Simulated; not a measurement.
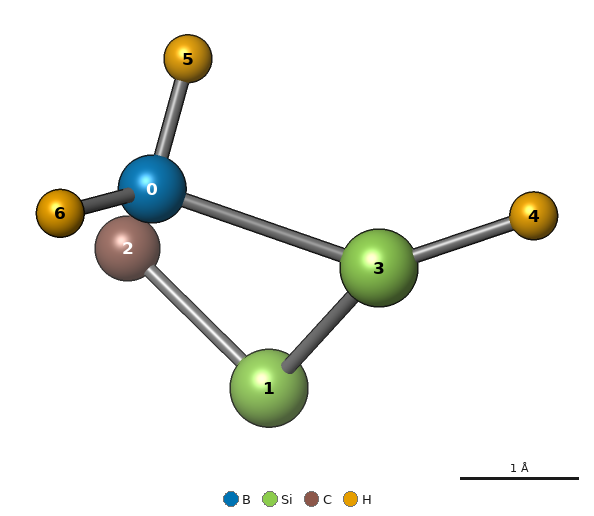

Starting geometry of the run. Atoms are numbered from 0, in the order of the input.

Input:

```yaml
crystal:
  periodic: [false, false, false]
  atoms:
    - {symbol: B, position_ang: [0.450641, 0.427732, 0.548638]}
    - {symbol: Si, position_ang: [-0.116221, -1.772807, -0.110130]}
    - {symbol: C, position_ang: [-0.326276, -1.030298, 1.475252]}
    - {symbol: Si, position_ang: [-0.318583, -0.211044, -1.233361]}
    - {symbol: H, position_ang: [-1.122005, 0.243495, -2.312392]}
    - {symbol: H, position_ang: [-0.316131, 1.276880, 0.664859]}
    - {symbol: H, position_ang: [1.532206, 0.784270, 0.708636]}
basis:
  gaussian: {orbitals: def2-SVP}
hamiltonian: {xc: pbe, dispersion: d4}
relax: {f_tol: 0.03, max_steps: 250}
```

It was started with:

```sh
dft run in.yaml --threads 2 --pin off --events-out ev --progress --plain --max-ram 4352MiB
```

Result (its end):

```
878 factors; their error is unknown
mean field -17497.85661117 eV, -643.0343699873 hartree, gradient 2.5e-5 eV, S^2 0.000000; 1 other end points of the search recorded, 0 dependent functions left out
the calculation of the forces begins
reference -17497.85664551 eV, -643.0343712492 hartree; 21, 21 occupied and 58, 58 virtual orbitals, 878 factors
Total energy: -17498.05217161 eV, -643.0415567008 hartree
Atom 0 at     0.296457     0.411549     1.170560 Å, force    -0.003215    -0.003864    -0.007591 eV/Å
Atom 1 at    -0.120191    -2.263849    -0.378607 Å, force    -0.000430    -0.007176    -0.006165 eV/Å
Atom 2 at     0.187634    -0.957952     0.758048 Å, force     0.001468     0.010995     0.007356 eV/Å
Atom 3 at    -0.239443     0.197053    -0.803972 Å, force     0.002990    -0.001037     0.008199 eV/Å
Atom 4 at    -1.649591     0.541671    -1.176084 Å, force    -0.001571     0.001595    -0.001283 eV/Å
Atom 5 at     0.787023     0.547542    -1.838136 Å, force    -0.000227    -0.000170    -0.001501 eV/Å
Atom 6 at     0.521742     1.242214     2.009693 Å, force     0.000987    -0.000344     0.000985 eV/Å
Dipole moment:    -0.026716     0.028174    -0.097791 e Å
```

Time and hardware: the run behind this (7 atoms in its input) took 34 s on 2 threads of Arm Neoverse V1. The host was shared with other jobs. The program was a development build.
